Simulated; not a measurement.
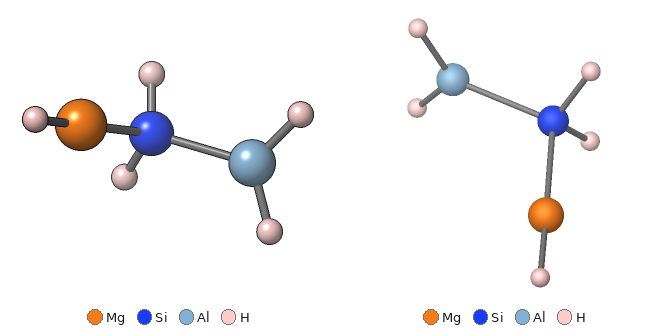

The same structure drawn twice, from different directions.

Count the atoms of each element.

Answer. AlH₅MgSi, 8 atoms: 1 aluminium, 5 hydrogen, 1 magnesium and 1 silicon.

Which point group does it belong to?

Answer. Cs.

How many atoms are distinct by symmetry?

Answer. 6: 1 Mg, 1 Si, 1 Al, 1 H, 2 H, 2 H.

Count the bonded pairs by element.

Answer. 2 Si–H, 2 Al–H, 1 Mg–Si, 1 Al–Si, 1 Mg–H.

What is its SMILES?

Answer. [MgH][SiH2][AlH2]

More results for the same structure follow; atom numbers are the same in all pictures, views and colours differ. The computed structure is the end point of a PBE0-D4/def2-TZVP optimisation. No frequency run is at hand to confirm it as a minimum.

**Shape**

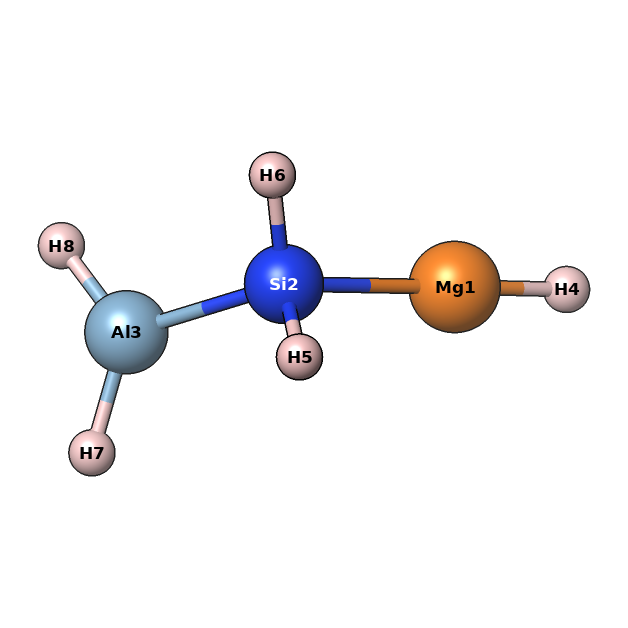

Atoms carry their numbers in the input. No frequency run is at hand to confirm it as a minimum.

What is the geometry at Mg1?

Answer. Mg1 has 2 neighbours (Si2 at 2.58, H4 at 1.71 Å); the arrangement is linear.

What is the geometry at Al3?

Answer. Al3 has 3 neighbours (Si2 at 2.42, H7 at 1.59, H8 at 1.59 Å); the arrangement is trigonal planar.

How are the neighbours of atom 2 arranged?

Answer. Si2 has 4 neighbours (Mg1 at 2.58, Al3 at 2.42, H5 at 1.50, H6 at 1.50 Å); the arrangement is tetrahedral.

**Electronic properties**

No frequency run is at hand to confirm it as a minimum. Properties computed with RKS PBE-D4/def2-TZVPP.

Estimate the dispersion correction.

Answer. −14.5 kJ/mol.

**Charges**

The questions are on Mulliken charges. No frequency run is at hand to confirm it as a minimum. Level of theory: RKS PBE0-D4/def2-TZVP.

Give the Mulliken charges atom by atom.

```tsv
atom	value (e)
Mg1	0.37
Si2	−0.32
Al3	0.29
H4	−0.13
H5	0.00
H6	0.00
H7	−0.10
H8	−0.10
```

**Dipole moment**

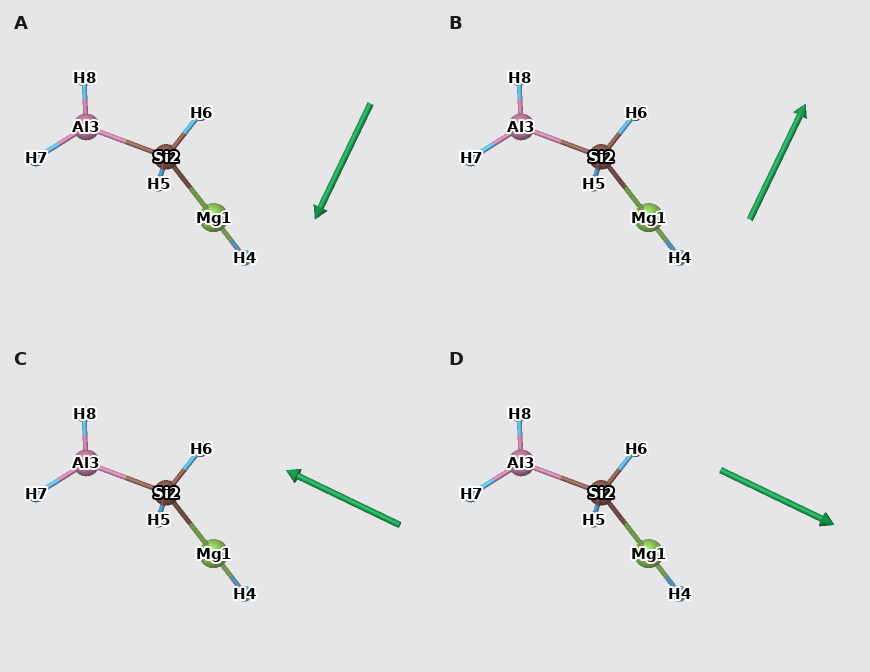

The same molecule four times, each with an arrow. No frequency run is at hand to confirm it as a minimum. Properties computed with RKS PBE0-D4/def2-TZVP.

Which arrow points along the dipole moment, from the negative to the positive end?

Answer. D. The dipole moment is 0.63 D; it points from the side of H7, H8 to the side of H4 (the outermost atoms at the two ends).

Mulliken values depend strongly on the basis set and can even reverse the polarity of a bond.

Wall times with 8 atoms in the input: PBE-D4/def2-TZVPP, 1.5 s; PBE0-D4/def2-TZVP relaxation, 66 s. They ran on 2 threads of Arm Neoverse V2. Launch command: `dft run in.yaml --threads 2 --pin off --events-out ev --progress --plain --max-ram 4352MiB`. The times give a sense of scale, and aren't a controlled comparison. The hosts were shared with other jobs. The program was a development build.
